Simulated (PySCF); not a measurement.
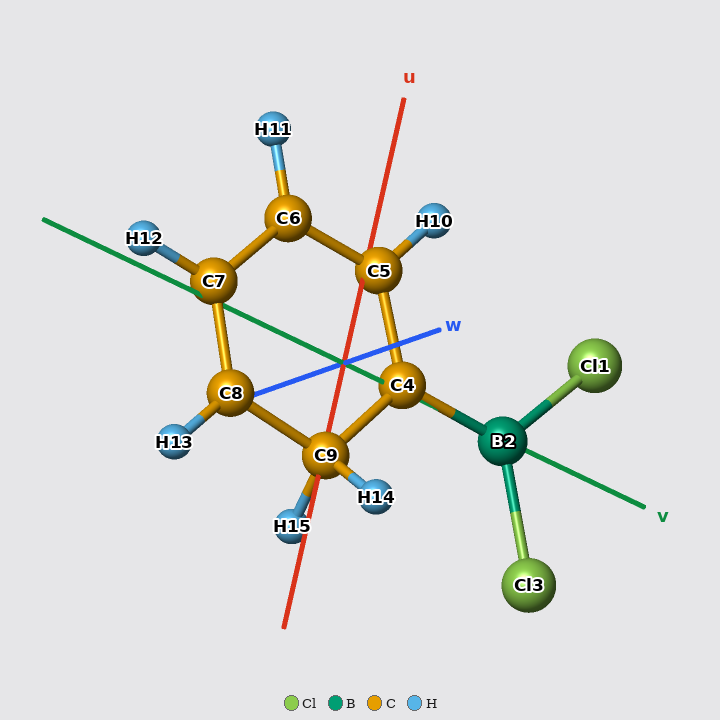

The lines u, v and w are the principal axes of the g tensor. Charge 0, doublet. The geometry was computed by an optimisation with GFN2-xTB. No frequency run is at hand to confirm it as a minimum. Level of theory: UKS B3LYP, pcH-1 on B C Cl H, non-relativistic, mean-field spin-orbit, GIAO (PySCF 2.14.0).

**Along which axis does g lie farthest from the free-electron value?**

Along v (nearly parallel to the B2–C4 bond): the shift is 2811 ppm.

Give the principal values and shifts.

| axis | g | shift (ppm) |
| --- | --- | --- |
| u | 2.00392 | 1604 |
| v | 2.00513 | 2811 |
| w | 2.00206 | −261 |

The geometry is semi-empirical. Around B such bond lengths and angles can be off by a tenth of an ångström or more and by several degrees, and values that hang on the shape move with them.

Run time: the PySCF run behind this (15 atoms in its input) took 2 min of wall time on one thread of Arm Neoverse V1, with a peak memory of 1.2 GiB. The host was shared with other jobs.
